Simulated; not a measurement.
Input

```
crystal:
  periodic: [false, false, false]
  atoms:
    - { symbol: Al, position_ang: [0.0, 0.0, 0.0] }
    - { symbol: F, position_ang: [0.0, 0.0, 2.04] }
    - { symbol: Cl, position_ang: [1.9312, 0.0, -1.115] }
    - { symbol: Cl, position_ang: [-1.9312, 0.0, -1.115] }
    - { symbol: O, position_ang: [0.0869, -1.972, 0.6559] }
    - { symbol: H, position_ang: [-0.4595, -2.5566, 0.0397] }
    - { symbol: H, position_ang: [0.0526, -1.1932, 1.752] }
basis:
  gaussian: { orbitals: "6-31G*" }
hamiltonian:
  xc: hf
relax:
  f_tol: 0.15
  max_steps: 25
  restrain:
    - { distance: [0, 4], at: 2.98, k: 30.0 }
    - { distance: [6, 1], at: 2.12, k: 30.0 }
    - { distance: [0, 1], at: 1.69, k: 30.0 }
    - { distance: [6, 4], at: 1.01, k: 30.0 }
output:
  orbitals: {}
```

Run with:

```sh
dft run input.yaml --threads 1 --pin off --max-ram 2048MiB --backend cpu --events-out ev --progress --plain --runs-dir out
```

The fields are those of the run's last geometry, not of the input's.

Not at a stationary point (largest force 1.4 eV/Å).

All numbers below come from RHF/6-31G* in the program.

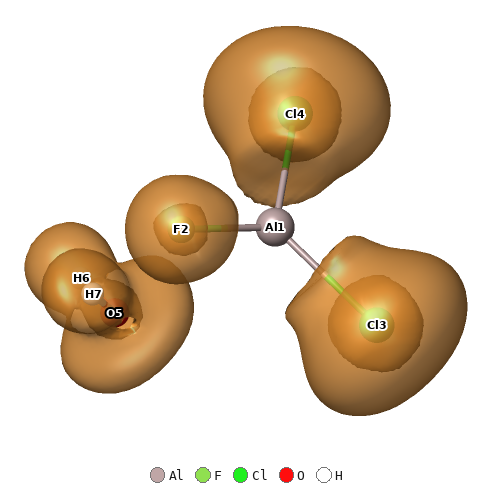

AlCl2F···H2O. Isosurface of the ELF at 0.75 (orange), seen at a tilt. Only the valence region is drawn (cores and ρ < 0.01 e/Å³ removed).

Q: Identify the bonds, lone pairs and shells in this picture.

A: The ELF exceeds this value in two regions on Cl in which the atom's valence shell and bonds are merged, one region wrapped around F (its valence shell) and one joined region spread over several atoms (H, O), in which their bonds and any lone pairs are merged.

Values along some short contacts:
Al1···O5 (2.96 Å): the ELF is about 0.05 at the midpoint. Al–F (1.66 Å): the ELF peaks at about 0.85 in the valence shell of F, 0.6 Å from its nucleus, and is about 0.35 at the midpoint.

Timing: the run behind this (7 atoms in its input) took 25 s of wall time on one thread of Arm Neoverse V2, with a peak memory of 0.17 GiB. The host was shared, and the program was a development build.
